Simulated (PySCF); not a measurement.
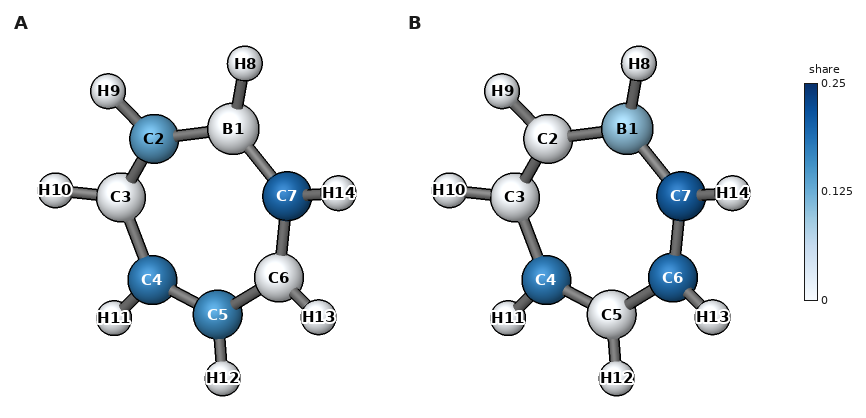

Each panel colours the atoms by their Löwdin share in one orbital (up to four of the largest shares; other atoms are shown as zero). Geometry: a distorted geometry made from a computed GFN2-xTB structure, not a minimum. Method: PBE0/def2-SVPD (PySCF 2.14.0).

The panels show the HOMO, LUMO, in some order. Which is which?

Answer. A: HOMO, −7.35 eV; C7 0.20, C4 0.17, C5 0.16, C2 0.14
B: LUMO, −1.97 eV; C7 0.20, C6 0.19, C4 0.18, B1 0.10

The TDDFT PBE0/def2-SVPD run behind this (14 atoms in its input) took 21 s (wall time) on one thread (processor not recorded).
